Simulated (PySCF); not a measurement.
C₄H₄F₂N (doublet)

Input file:

```
{"job": {"kind": "epr", "basis": "pcH-1"}, "charge": 0, "multiplicity": 2}
C     -1.302310    -0.563442    -0.378631
C     -0.715772     0.504661     0.525824
N     -1.424674     1.215838     1.237799
C      0.761492     0.631982     0.492506
F      1.257155     1.581276     1.303813
C      1.663266    -0.047115    -0.214936
F      1.367240    -1.022719    -1.071025
H     -0.902583    -1.535095    -0.098173
H     -2.382909    -0.565739    -0.268721
H     -1.039269    -0.348296    -1.411660
H      2.723788     0.151319    -0.142761
```

Run with:

```sh
OMP_NUM_THREADS=1 python probes_run.py task.json out
```

Geometry: GFN2-xTB.

The calculation used UKS B3LYP, pcH-1 on C F H N, non-relativistic, mean-field spin-orbit, GIAO in PySCF.

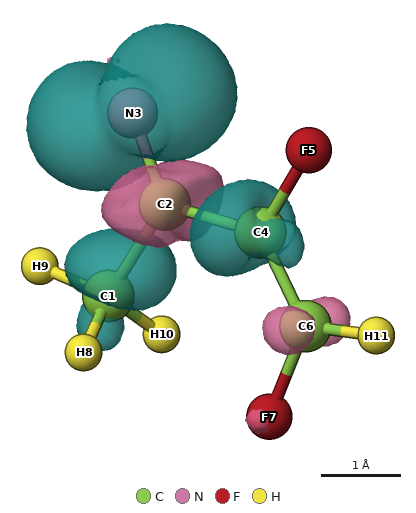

Figure 1. Isosurfaces of the spin density (α minus β) at +0.02 (teal) and −0.02 e/Å³ (pink), seen at a tilt.

Which atoms carry the spin?

Answer. The unpaired spin (1 electron) lies mostly on N3 (about 0.8) and C1 (about 0.1), in electrons by Hirshfeld's partition.

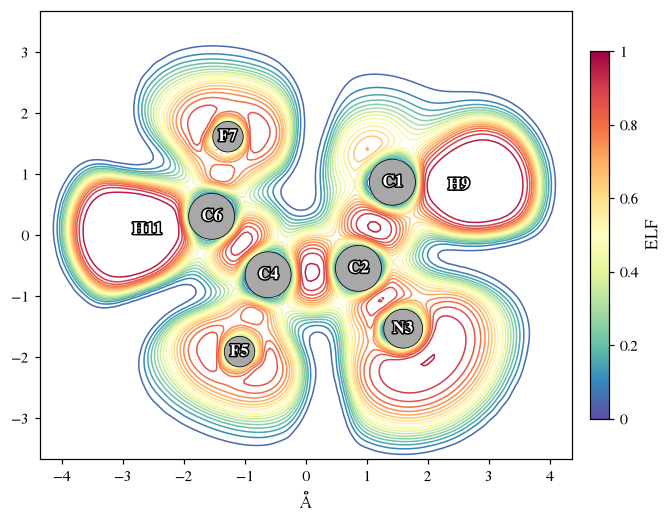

Figure 2. ELF on the plane of atoms C1, C2 and C4. Grey discs cover the atomic cores.

Interpret the plot.

Answer. The section cuts through C, N, F and H sites.
C–N (1.23 Å): the ELF peaks at about 0.90 between the atoms: a multiple bond.
C–F (1.33 Å): the ELF peaks at about 0.85 between the atoms; a shared but strongly polarised pair.
C–C (1.33 Å): the ELF peaks at about 0.95 between the atoms (a multiple bond).
C–H (1.08 Å): the ELF climbs to about 1 towards the hydrogen, as it does in any bond to H; a covalent bond by its length.
C–C (1.48 Å): the ELF peaks at about 0.95 between the atoms; a shared electron pair.
The ELF also peaks beside N3, F5 and F7, away from the bonds: non-bonding electrons, paired or unpaired.

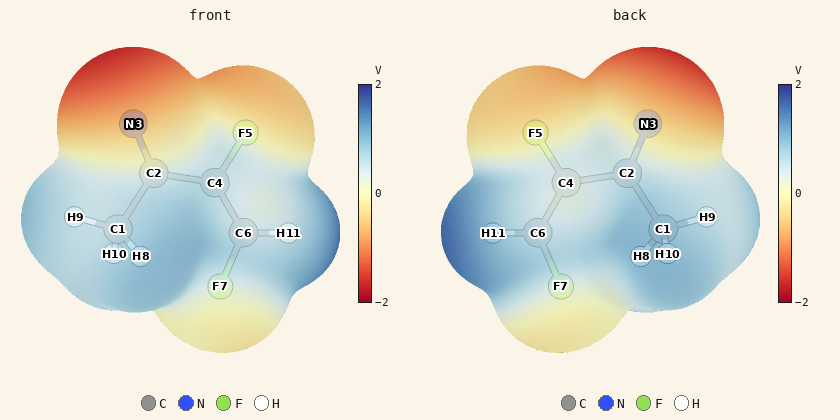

Figure 3. The electrostatic potential painted on the density surface at 0.002 e/bohr³, seen from the front and from behind; red is negative and blue positive.

Where is the surface potential most negative and most positive?

Answer. The most negative region (about −1.7 V) lies over N3, the most positive (about +1.7 V) over H11. N3 is the likeliest acceptor of a hydrogen bond.

Run time: the PySCF run behind this (11 atoms in its input) took 37 s of wall time on one thread of Arm Neoverse V1, with a peak memory of 0.76 GiB. The host was shared, so the time is rough.
